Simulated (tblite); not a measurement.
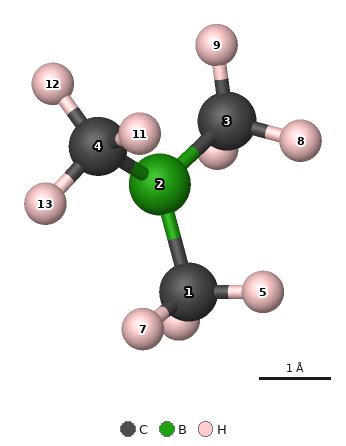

Figure 1. The input geometry (ball-and-stick view, seen at a tilt; atoms are numbered from 1 in the order of the input). Bond lengths as drawn: B–C 1.56 to 1.61 Å and C–H 1.09 to 1.13 Å.

# Run report: C3H9B, geometry relaxation (part 1 of 4)

- system: C3H9B (trimethylborane), SMILES CB(C)C
- method: GFN2-xTB geometry optimisation, gas phase (tblite 0.8.0)

Output
```
step      E/eV     max force
  0    -332.25001    1.945
  1    -332.42846    1.000
  2    -332.53784    0.671
  3    -332.57502    0.418
  4    -332.59459    0.328
  5    -332.60807    0.357
  6    -332.62921    0.352
  7    -332.64099    0.364
  8    -332.64884    0.257
  9    -332.65455    0.289
 10    -332.66076    0.311
 11    -332.66690    0.254
 12    -332.67243    0.276
 13    -332.67818    0.278
 14    -332.68551    0.340
 15    -332.69287    0.268
 16    -332.69788    0.175
 17    -332.70068    0.114
 18    -332.70219    0.154
 19    -332.70314    0.113
 20    -332.70359    0.040
 21    -332.70375    0.027
 22    -332.70385    0.028
 23    -332.70399    0.036
 24    -332.70412    0.035
 25    -332.70419    0.022
 26    -332.70421    0.012
 27    -332.70423    0.012
 28    -332.70426    0.021
 29    -332.70430    0.024
 30    -332.70433    0.017
 31    -332.70435    0.011
 32    -332.70437    0.013
 33    -332.70438    0.013
 34    -332.70440    0.013
 35    -332.70441    0.010
 36    -332.64850    0.839
 37    -332.69060    0.397
 38    -332.70444    0.276
 39    -332.70666    0.164
 40    -332.70775    0.062
 41    -332.70784    0.032
 42    -332.70793    0.016
 43    -332.70796    0.021
 44    -332.70801    0.021
 45    -332.70803    0.014
 46    -332.70805    0.012
 47    -332.70807    0.012
 48    -332.70809    0.016
 49    -332.70812    0.015
 50    -332.70815    0.016
 51    -332.70821    0.027
 52    -332.70833    0.040
 53    -332.70855    0.055
 54    -332.70887    0.059
 55    -332.70926    0.073
 56    -332.70973    0.066
 57    -332.71023    0.071
 58    -332.71089    0.081
 59    -332.71144    0.072
 60    -332.71031    0.192
 61    -332.71207    0.046
 62    -332.71233    0.044
 63    -332.71293    0.175
 64    -332.71398    0.059
 65    -332.71444    0.050
 66    -332.71473    0.127
 67    -332.71514    0.030
 68    -332.71525    0.030
 69    -332.71548    0.052
 70    -332.71563    0.034
 71    -332.71606    0.033
 72    -332.71623    0.039
 73    -332.71641    0.030
 74    -332.71652    0.028
 75    -332.71656    0.043
 76    -332.71664    0.029
 77    -332.71669    0.026
 78    -332.71684    0.019
 79    -332.71690    0.015
 80    -332.71693    0.010
 81    -332.71695    0.008
```

Trajectory as extended XYZ (Å, eV, eV/Å), 61 of the 82 frames kept, from step=0 to step=81
```
13
Properties=species:S:1:pos:R:3:forces:R:3 step=0 energy=-332.25001
C    -0.3511    1.4499    0.2286   -0.7040  -0.6920   0.3440
B    -0.0329   -0.0948    0.2656    1.0150  -0.0430  -1.1710
C     1.5405   -0.4316    0.3152   -0.7090   0.8270  -0.0950
C    -1.1457   -1.0619   -0.2467   -1.4780  -0.6260   1.0990
H     0.2061    1.8301   -0.6361   -0.3710   0.4090   0.5350
H     0.0099    1.8610    1.1813   -0.2800   0.5010  -0.6340
H    -1.4532    1.5877    0.0990    1.0710   0.4980   0.1600
H     1.9801    0.1982   -0.5057   -0.0860  -0.7690   0.8400
H     1.7799   -1.4836    0.1449    0.2300   0.4160   0.3200
H     1.9078   -0.0175    1.2786    0.2390  -0.6570  -0.7110
H    -1.2072   -1.0939   -1.3505    0.1720  -0.1900   0.7290
H    -1.1057   -2.0950    0.2004    0.1150   0.8310  -0.8570
H    -2.1372   -0.6477    0.1113    0.7860  -0.5060  -0.5590
13
Properties=species:S:1:pos:R:3:forces:R:3 step=1 energy=-332.42846
C    -0.3611    1.4400    0.2335    0.0090  -0.4380   0.0970
B    -0.0184   -0.0954    0.2489    0.1100  -0.1720  -0.9790
C     1.5303   -0.4198    0.3139   -0.3510   0.0210  -0.0860
C    -1.1668   -1.0708   -0.2310   -0.2420  -0.0320   0.3530
H     0.2008    1.8360   -0.6285   -0.4200   0.3260   0.5710
H     0.0059    1.8682    1.1722   -0.2490   0.4330  -0.4730
H    -1.4379    1.5948    0.1013    0.4570   0.4510   0.1160
H     1.9788    0.1872   -0.4937    0.0890  -0.4330   0.4670
H     1.7832   -1.4776    0.1495    0.1290   0.5440   0.3100
H     1.9112   -0.0269    1.2684    0.2330  -0.4520  -0.4300
H    -1.2048   -1.0966   -1.3401    0.1150  -0.1920   0.7550
H    -1.1041   -2.0831    0.1882    0.0550   0.1780  -0.4830
H    -2.1259   -0.6549    0.1033    0.0670  -0.2360  -0.2190
13
Properties=species:S:1:pos:R:3:forces:R:3 step=3 energy=-332.57502
C    -0.3624    1.4177    0.2391    0.1090   0.1110  -0.0690
B    -0.0127   -0.1033    0.1980   -0.2710   0.0080  -0.1720
C     1.5114   -0.4174    0.3106    0.0320  -0.2540  -0.0330
C    -1.1778   -1.0731   -0.2124    0.2910   0.1240  -0.0510
H     0.1795    1.8559   -0.5997   -0.1040   0.3230   0.1120
H    -0.0069    1.8921    1.1479   -0.0400   0.2140  -0.0330
H    -1.4149    1.6200    0.1078   -0.1720   0.2540   0.0620
H     1.9859    0.1652   -0.4710    0.2870   0.0130  -0.1050
H     1.7913   -1.4535    0.1659    0.1020  -0.1210   0.1250
H     1.9236   -0.0515    1.2463    0.0930  -0.1180   0.0520
H    -1.1988   -1.1076   -1.3026    0.0170  -0.1510   0.0260
H    -1.1003   -2.0775    0.1632    0.0620  -0.4130  -0.0090
H    -2.1267   -0.6661    0.0929   -0.4060   0.0090   0.0940
13
Properties=species:S:1:pos:R:3:forces:R:3 step=4 energy=-332.59459
C    -0.3612    1.4157    0.2388   -0.0830   0.2540  -0.0480
B    -0.0169   -0.1044    0.1835   -0.0120   0.1250   0.0690
C     1.5079   -0.4219    0.3092    0.1100  -0.0750  -0.0810
C    -1.1745   -1.0714   -0.2090   -0.1180  -0.1330   0.0410
H     0.1729    1.8679   -0.5914    0.0010   0.3250  -0.0440
H    -0.0104    1.9022    1.1422    0.0080   0.1240   0.0460
H    -1.4138    1.6312    0.1106   -0.1450   0.1710   0.0580
H     1.9942    0.1607   -0.4687    0.2260  -0.0200  -0.0830
H     1.7956   -1.4521    0.1722    0.0830  -0.2850   0.0630
H     1.9284   -0.0595    1.2429    0.0120  -0.0720   0.0830
H    -1.1971   -1.1134   -1.2949   -0.0010  -0.1220  -0.1390
H    -1.0979   -2.0858    0.1576    0.0600  -0.2030  -0.0060
H    -2.1361   -0.6684    0.0928   -0.1400  -0.0890   0.0400
13
Properties=species:S:1:pos:R:3:forces:R:3 step=5 energy=-332.60807
C    -0.3619    1.4191    0.2379   -0.1580   0.2920  -0.0350
B    -0.0195   -0.1027    0.1755    0.1110   0.1490   0.1700
C     1.5077   -0.4259    0.3068    0.1470   0.0110  -0.0850
C    -1.1749   -1.0732   -0.2061   -0.2780  -0.2180   0.0490
H     0.1687    1.8815   -0.5869    0.0370   0.3040  -0.1110
H    -0.0125    1.9109    1.1392    0.0240   0.0630   0.0760
H    -1.4155    1.6415    0.1135   -0.1040   0.1170   0.0520
H     2.0035    0.1573   -0.4684    0.1700  -0.0690  -0.0420
H     1.7998   -1.4562    0.1774    0.0380  -0.2810   0.0240
H     1.9315   -0.0660    1.2419   -0.0490  -0.0570   0.0560
H    -1.1960   -1.1194   -1.2920   -0.0170  -0.0960  -0.1550
H    -1.0953   -2.0943    0.1538    0.0470  -0.0490   0.0000
H    -2.1443   -0.6716    0.0933    0.0320  -0.1650   0.0030
13
Properties=species:S:1:pos:R:3:forces:R:3 step=7 energy=-332.64099
C    -0.3696    1.4441    0.2326   -0.0750   0.1400  -0.0220
B    -0.0230   -0.0917    0.1639    0.1390   0.0640   0.1590
C     1.5164   -0.4383    0.2966    0.0410   0.0690  -0.0160
C    -1.1848   -1.0866   -0.1999   -0.0890  -0.0840  -0.0170
H     0.1582    1.9348   -0.5809   -0.0110   0.1560  -0.1100
H    -0.0172    1.9365    1.1359    0.0120  -0.0660   0.0710
H    -1.4269    1.6752    0.1239    0.0100   0.0070   0.0150
H     2.0377    0.1429   -0.4699    0.0490  -0.1820   0.0440
H     1.8106   -1.4792    0.1919   -0.1290  -0.0220  -0.0690
H     1.9358   -0.0866    1.2416   -0.1320  -0.0210  -0.0300
H    -1.1950   -1.1405   -1.2905   -0.0590  -0.0200  -0.0340
H    -1.0863   -2.1187    0.1452    0.0050   0.2300   0.0490
H    -2.1646   -0.6910    0.0955    0.2400  -0.2710  -0.0410
13
Properties=species:S:1:pos:R:3:forces:R:3 step=8 energy=-332.64884
C    -0.3726    1.4552    0.2302    0.0260   0.0200  -0.0140
B    -0.0220   -0.0872    0.1664    0.0470   0.0380   0.0340
C     1.5206   -0.4410    0.2937   -0.0660   0.0180   0.0190
C    -1.1875   -1.0913   -0.2001    0.1290   0.0500  -0.0450
H     0.1557    1.9522   -0.5828   -0.0620   0.0930  -0.0400
H    -0.0177    1.9409    1.1378   -0.0080  -0.0670   0.0320
H    -1.4312    1.6836    0.1268    0.0340   0.0000   0.0040
H     2.0482    0.1356   -0.4704    0.0450  -0.1650   0.0330
H     1.8100   -1.4864    0.1935   -0.1610   0.0650  -0.0720
H     1.9333   -0.0916    1.2418   -0.0990  -0.0110  -0.0210
H    -1.1965   -1.1463   -1.2920   -0.0520  -0.0050   0.0160
H    -1.0840   -2.1206    0.1453    0.0230   0.1760   0.0710
H    -2.1652   -0.7022    0.0959    0.1440  -0.2120  -0.0160
13
Properties=species:S:1:pos:R:3:forces:R:3 step=9 energy=-332.65455
C    -0.3740    1.4631    0.2283    0.0870  -0.0520  -0.0090
B    -0.0204   -0.0832    0.1690   -0.0330   0.0370  -0.0800
C     1.5221   -0.4425    0.2921   -0.1220  -0.0220   0.0330
C    -1.1865   -1.0934   -0.2013    0.2520   0.1300  -0.0540
H     0.1530    1.9656   -0.5850   -0.0910   0.0450   0.0210
H    -0.0181    1.9423    1.1398   -0.0160  -0.0540   0.0020
H    -1.4335    1.6890    0.1287    0.0440  -0.0050  -0.0020
H     2.0560    0.1277   -0.4703    0.0460  -0.1240   0.0130
H     1.8062   -1.4903    0.1930   -0.1730   0.0850  -0.0600
H     1.9296   -0.0950    1.2417   -0.0590  -0.0020   0.0060
H    -1.1986   -1.1501   -1.2932   -0.0310   0.0020   0.0280
H    -1.0819   -2.1185    0.1471    0.0660   0.0810   0.0860
H    -2.1627   -0.7137    0.0960    0.0300  -0.1220   0.0160
13
Properties=species:S:1:pos:R:3:forces:R:3 step=11 energy=-332.66690
C    -0.3735    1.4768    0.2240    0.0710  -0.0610   0.0010
B    -0.0175   -0.0711    0.1670   -0.1000   0.0600  -0.2260
C     1.5176   -0.4454    0.2901   -0.0770  -0.0330   0.0140
C    -1.1732   -1.0918   -0.2048    0.1450   0.0960  -0.0190
H     0.1411    1.9978   -0.5876   -0.0650  -0.0300   0.0850
H    -0.0201    1.9429    1.1435    0.0060  -0.0230  -0.0210
H    -1.4343    1.7008    0.1332    0.0250  -0.0330  -0.0040
H     2.0758    0.1023   -0.4685    0.0180  -0.0050  -0.0190
H     1.7870   -1.4947    0.1890   -0.1790  -0.0090  -0.0070
H     1.9185   -0.1031    1.2420    0.0000   0.0080   0.0600
H    -1.2039   -1.1587   -1.2942    0.0460   0.0090  -0.0080
H    -1.0709   -2.1092    0.1554    0.2140  -0.0750   0.0810
H    -2.1554   -0.7455    0.0968   -0.1040   0.0950   0.0620
13
Properties=species:S:1:pos:R:3:forces:R:3 step=12 energy=-332.67243
C    -0.3722    1.4813    0.2223    0.0000  -0.0070   0.0060
B    -0.0174   -0.0638    0.1595   -0.0520   0.0570  -0.2000
C     1.5128   -0.4467    0.2895   -0.0050  -0.0020  -0.0090
C    -1.1645   -1.0892   -0.2061   -0.0430  -0.0090   0.0090
H     0.1334    2.0128   -0.5864   -0.0110  -0.0350   0.0610
H    -0.0210    1.9426    1.1444    0.0320  -0.0170  -0.0060
H    -1.4329    1.7058    0.1353   -0.0070  -0.0480   0.0000
H     2.0855    0.0890   -0.4672   -0.0060   0.0380  -0.0170
H     1.7728   -1.4965    0.1869   -0.1740  -0.0760   0.0210
H     1.9131   -0.1073    1.2430   -0.0030   0.0010   0.0540
H    -1.2053   -1.1627   -1.2943    0.0720   0.0060  -0.0250
H    -1.0600   -2.1051    0.1609    0.2650  -0.0600   0.0500
H    -2.1531   -0.7592    0.0981   -0.0680   0.1530   0.0550
13
Properties=species:S:1:pos:R:3:forces:R:3 step=14 energy=-332.68551
C    -0.3706    1.4919    0.2190   -0.1410   0.0940   0.0080
B    -0.0189   -0.0443    0.1305    0.0910  -0.0170   0.0040
C     1.5023   -0.4491    0.2871    0.0870   0.0430  -0.0620
C    -1.1502   -1.0857   -0.2085   -0.2930  -0.1660   0.0480
H     0.1162    2.0452   -0.5807    0.1130   0.0100  -0.0410
H    -0.0206    1.9405    1.1463    0.0660  -0.0200   0.0270
H    -1.4310    1.7137    0.1404   -0.0950  -0.0460   0.0170
H     2.1066    0.0609   -0.4646   -0.0450   0.0700   0.0170
H     1.7282   -1.5054    0.1840   -0.1250  -0.1190   0.0700
H     1.8995   -0.1174    1.2475   -0.0490  -0.0400  -0.0310
H    -1.2035   -1.1716   -1.2952    0.0650  -0.0330  -0.0190
H    -1.0168   -2.0972    0.1758    0.2420   0.0790  -0.0480
H    -2.1499   -0.7806    0.1043    0.0850   0.1460   0.0100
13
Properties=species:S:1:pos:R:3:forces:R:3 step=15 energy=-332.69287
C    -0.3718    1.5001    0.2170   -0.1460   0.0880  -0.0040
B    -0.0193   -0.0328    0.1121    0.1080  -0.0550   0.1180
C     1.4977   -0.4505    0.2844    0.0640   0.0230  -0.0760
C    -1.1461   -1.0861   -0.2097   -0.2260  -0.1350   0.0490
H     0.1085    2.0640   -0.5778    0.1340   0.0290  -0.0650
H    -0.0185    1.9382    1.1482    0.0530  -0.0230   0.0170
H    -1.4329    1.7166    0.1436   -0.1210  -0.0230   0.0270
H     2.1181    0.0465   -0.4634   -0.0480   0.0560   0.0350
H     1.6966   -1.5136    0.1838   -0.0710  -0.0660   0.0830
H     1.8900   -0.1239    1.2502   -0.0670  -0.0650  -0.0870
H    -1.2006   -1.1775   -1.2966    0.0330  -0.0640   0.0090
H    -0.9831   -2.0915    0.1848    0.1530   0.1420  -0.0950
H    -2.1474   -0.7884    0.1093    0.1330   0.0930  -0.0100
13
Properties=species:S:1:pos:R:3:forces:R:3 step=16 energy=-332.69788
C    -0.3744    1.5066    0.2154   -0.0900   0.0380  -0.0170
B    -0.0188   -0.0264    0.1019    0.0550  -0.0470   0.1530
C     1.4956   -0.4517    0.2815   -0.0010  -0.0110  -0.0610
C    -1.1454   -1.0875   -0.2104   -0.0560  -0.0300   0.0220
H     0.1060    2.0754   -0.5769    0.1010   0.0240  -0.0420
H    -0.0159    1.9355    1.1500    0.0210  -0.0190  -0.0110
H    -1.4368    1.7171    0.1460   -0.1020   0.0050   0.0300
H     2.1243    0.0391   -0.4625   -0.0300   0.0350   0.0290
H     1.6737   -1.5200    0.1850   -0.0160  -0.0110   0.0740
H     1.8825   -0.1288    1.2510   -0.0610  -0.0740  -0.1030
H    -1.1979   -1.1822   -1.2976    0.0020  -0.0810   0.0350
H    -0.9575   -2.0859    0.1896    0.0640   0.1280  -0.1000
H    -2.1443   -0.7903    0.1129    0.1130   0.0410  -0.0100
13
Properties=species:S:1:pos:R:3:forces:R:3 step=18 energy=-332.70219
C    -0.3789    1.5118    0.2134    0.0130  -0.0230  -0.0180
B    -0.0179   -0.0239    0.1028   -0.0500   0.0280   0.0510
C     1.4937   -0.4536    0.2771   -0.0580  -0.0310  -0.0190
C    -1.1449   -1.0877   -0.2108    0.1200   0.0950  -0.0180
H     0.1091    2.0822   -0.5778    0.0010  -0.0230   0.0300
H    -0.0135    1.9325    1.1504   -0.0280   0.0000  -0.0400
H    -1.4442    1.7172    0.1488   -0.0110   0.0270   0.0160
H     2.1266    0.0371   -0.4615   -0.0100   0.0040   0.0000
H     1.6587   -1.5249    0.1889    0.0280   0.0080   0.0240
H     1.8752   -0.1347    1.2475   -0.0150  -0.0430  -0.0310
H    -1.1961   -1.1888   -1.2971   -0.0140  -0.0550   0.0270
H    -0.9382   -2.0780    0.1888    0.0040   0.0050  -0.0330
H    -2.1383   -0.7882    0.1155    0.0210   0.0080   0.0120
13
Properties=species:S:1:pos:R:3:forces:R:3 step=19 energy=-332.70314
C    -0.3803    1.5131    0.2123    0.0190  -0.0160  -0.0050
B    -0.0184   -0.0224    0.1044   -0.0470   0.0410  -0.0010
C     1.4917   -0.4547    0.2752   -0.0370  -0.0240  -0.0020
C    -1.1424   -1.0859   -0.2110    0.0920   0.0640  -0.0160
H     0.1098    2.0845   -0.5774   -0.0200  -0.0340   0.0340
H    -0.0137    1.9320    1.1494   -0.0300   0.0110  -0.0280
H    -1.4463    1.7185    0.1501    0.0160   0.0260   0.0050
H     2.1274    0.0360   -0.4610   -0.0170  -0.0050  -0.0080
H     1.6555   -1.5261    0.1907    0.0250   0.0000  -0.0010
H     1.8727   -0.1379    1.2454    0.0000  -0.0230   0.0060
H    -1.1961   -1.1923   -1.2961   -0.0070  -0.0310   0.0060
H    -0.9330   -2.0753    0.1875    0.0030  -0.0190  -0.0060
H    -2.1357   -0.7885    0.1163    0.0020   0.0090   0.0160
13
Properties=species:S:1:pos:R:3:forces:R:3 step=20 energy=-332.70359
C    -0.3809    1.5137    0.2117    0.0060   0.0000   0.0070
B    -0.0191   -0.0204    0.1046   -0.0180   0.0290  -0.0200
C     1.4898   -0.4555    0.2741   -0.0100  -0.0120   0.0090
C    -1.1398   -1.0841   -0.2112    0.0330   0.0150  -0.0100
H     0.1094    2.0859   -0.5764   -0.0160  -0.0280   0.0160
H    -0.0143    1.9321    1.1484   -0.0210   0.0190  -0.0060
H    -1.4470    1.7199    0.1510    0.0170   0.0220  -0.0030
H     2.1279    0.0345   -0.4606   -0.0230  -0.0080  -0.0100
H     1.6534   -1.5269    0.1916    0.0160  -0.0080  -0.0150
H     1.8711   -0.1403    1.2444    0.0040  -0.0110   0.0210
H    -1.1962   -1.1950   -1.2954   -0.0010  -0.0130  -0.0080
H    -0.9293   -2.0738    0.1867    0.0070  -0.0150   0.0050
H    -2.1338   -0.7891    0.1169    0.0060   0.0090   0.0130
13
Properties=species:S:1:pos:R:3:forces:R:3 step=22 energy=-332.70385
C    -0.3812    1.5142    0.2119   -0.0100   0.0110   0.0130
B    -0.0197   -0.0183    0.1031    0.0160  -0.0080  -0.0050
C     1.4884   -0.4563    0.2741    0.0080  -0.0010   0.0110
C    -1.1376   -1.0831   -0.2117   -0.0180  -0.0210  -0.0050
H     0.1084    2.0859   -0.5754    0.0040  -0.0070  -0.0130
H    -0.0155    1.9331    1.1478   -0.0070   0.0220   0.0160
H    -1.4465    1.7218    0.1514   -0.0040   0.0170  -0.0060
H     2.1273    0.0329   -0.4607   -0.0210  -0.0050  -0.0060
H     1.6524   -1.5277    0.1914    0.0040  -0.0060  -0.0160
H     1.8703   -0.1423    1.2448    0.0000  -0.0080   0.0130
H    -1.1962   -1.1969   -1.2953    0.0000  -0.0050  -0.0110
H    -0.9265   -2.0732    0.1867    0.0080   0.0060   0.0040
H    -2.1323   -0.7892    0.1178    0.0190   0.0040   0.0050
13
Properties=species:S:1:pos:R:3:forces:R:3 step=23 energy=-332.70399
C    -0.3816    1.5147    0.2125   -0.0110   0.0090   0.0110
B    -0.0198   -0.0175    0.1024    0.0210  -0.0240   0.0080
C     1.4880   -0.4569    0.2745    0.0100   0.0020   0.0070
C    -1.1368   -1.0830   -0.2122   -0.0260  -0.0240  -0.0040
H     0.1081    2.0851   -0.5752    0.0120   0.0040  -0.0200
H    -0.0165    1.9345    1.1480   -0.0010   0.0210   0.0190
H    -1.4465    1.7233    0.1513   -0.0130   0.0120  -0.0060
H     2.1259    0.0323   -0.4611   -0.0140  -0.0020  -0.0010
H     1.6525   -1.5283    0.1906   -0.0030   0.0000  -0.0120
H     1.8700   -0.1434    1.2456    0.0000  -0.0080   0.0030
H    -1.1962   -1.1980   -1.2957   -0.0020  -0.0020  -0.0080
H    -0.9251   -2.0730    0.1868    0.0080   0.0130   0.0030
H    -2.1310   -0.7887    0.1185    0.0190  -0.0010   0.0000
13
Properties=species:S:1:pos:R:3:forces:R:3 step=24 energy=-332.70412
C    -0.3821    1.5153    0.2132   -0.0050   0.0030   0.0060
B    -0.0197   -0.0171    0.1022    0.0140  -0.0280   0.0160
C     1.4878   -0.4575    0.2751    0.0060   0.0030   0.0020
C    -1.1362   -1.0833   -0.2130   -0.0190  -0.0160  -0.0030
H     0.1082    2.0841   -0.5755    0.0120   0.0080  -0.0160
H    -0.0175    1.9363    1.1486    0.0010   0.0170   0.0140
H    -1.4467    1.7250    0.1510   -0.0120   0.0050  -0.0060
H     2.1241    0.0318   -0.4616   -0.0040   0.0030   0.0050
H     1.6529   -1.5289    0.1896   -0.0090   0.0050  -0.0070
H     1.8699   -0.1447    1.2465    0.0030  -0.0080  -0.0050
H    -1.1963   -1.1993   -1.2964   -0.0040   0.0000  -0.0030
H    -0.9238   -2.0727    0.1869    0.0070   0.0120   0.0020
H    -2.1294   -0.7881    0.1193    0.0100  -0.0050  -0.0040
13
Properties=species:S:1:pos:R:3:forces:R:3 step=26 energy=-332.70421
C    -0.3825    1.5159    0.2139    0.0040  -0.0030   0.0000
B    -0.0194   -0.0177    0.1032   -0.0050  -0.0030   0.0100
C     1.4879   -0.4580    0.2756   -0.0020   0.0010  -0.0010
C    -1.1361   -1.0838   -0.2137    0.0020   0.0010   0.0000
H     0.1088    2.0834   -0.5762    0.0030  -0.0010   0.0030
H    -0.0183    1.9382    1.1494   -0.0020   0.0090  -0.0030
H    -1.4474    1.7265    0.1506    0.0040  -0.0020  -0.0050
H     2.1226    0.0319   -0.4619    0.0040   0.0070   0.0060
H     1.6531   -1.5292    0.1886   -0.0090   0.0030  -0.0050
H     1.8700   -0.1459    1.2469    0.0090  -0.0060  -0.0040
H    -1.1966   -1.2002   -1.2971   -0.0050   0.0010   0.0000
H    -0.9229   -2.0723    0.1870    0.0040  -0.0010   0.0030
H    -2.1281   -0.7877    0.1197   -0.0060  -0.0060  -0.0040
```

Cost: the GFN2-xTB geometry optimisation behind this (13 atoms in its input) needed 0.09 s of wall time on one thread of Arm Neoverse V2. The host was shared with other jobs.
